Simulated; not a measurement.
```xyz
8
charge 1, multiplicity 1
C     0.5044    1.9781   -0.5437
S     1.2467    0.3938   -0.2638
O    -0.1145   -0.4964    0.1289
Al   -1.1539   -1.6469    0.5422
H    -0.1864    1.9632   -1.3867
H     1.3600    2.6105   -0.8074
H    -2.2001   -2.7142    0.9363
H     0.0445    2.3794    0.3593
```

Describe the molecule in this file.

The species is CH4AlOS(+). The point group is Cs. Coordination, clear cases only: 1 C tetrahedral; 1 S bent; 1 Al linear.

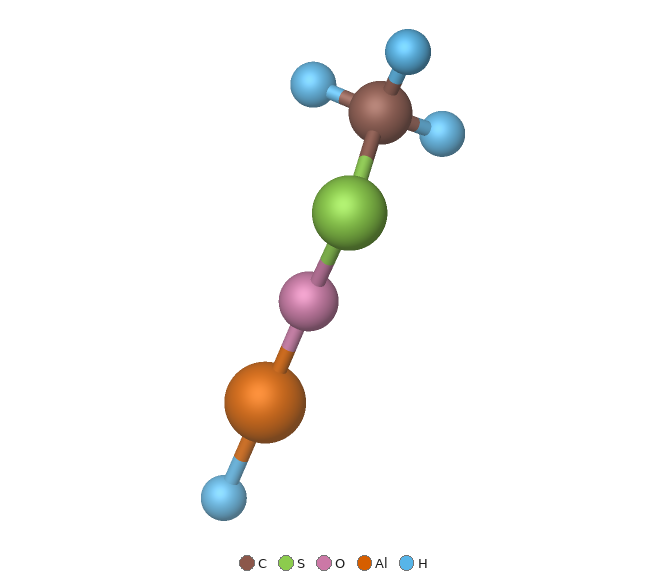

The picture comes from a calculation with the program.

Time and hardware: the CCSD(T)/def2-TZVPP run behind this (8 atoms in its input) needed 61 s (wall time) on 2 threads of Arm Neoverse V1. The host was shared, and the program was a development build.
